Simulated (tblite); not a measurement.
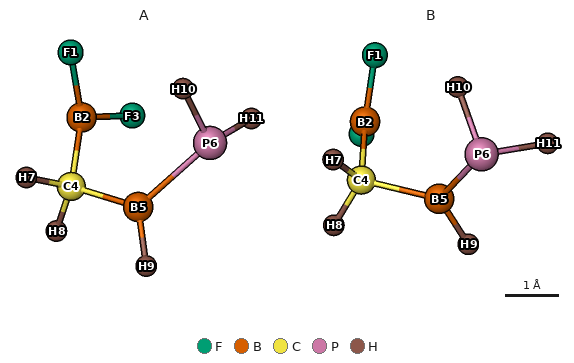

Two geometries of CH5B2F2P, drawn at one scale. One is the start of a relaxation, the other its converged end. The picture is a ball-and-stick view, seen from a free direction.

Theory: GFN2-xTB geometry optimisation, gas phase (tblite). 

Which one is relaxed?

Answer. Structure B is the relaxed one. H9 moves most after the best rigid fit: 1.42 Å. Largest moves by element: H 1.42 Å, F 1.21 Å, P 0.78 Å, B 0.42 Å, C 0.19 Å. Some distances before and after: F1–B2 1.464 → 1.321 Å, B2–F3 1.425 → 1.318 Å, P6–H10 1.448 → 1.381 Å, P6–H11 1.434 → 1.381 Å. Among the angles between lasting bonds that change: H10–P6–H11 114.8° → 96.6°, B5–P6–H11 114.7° → 100.7°, B5–P6–H10 110.7° → 100.7°. Among other motions, groups turn about C4–B5 by about 65°. The energy falls by 196.3 kJ/mol in 123 geometry steps.

Time and hardware: the GFN2-xTB geometry optimisation behind this (11 atoms in its input) took 1.3 s (wall time) on one thread of Intel Xeon at 2.5 GHz, with a peak memory of 0.18 GiB. The host was shared with other jobs.
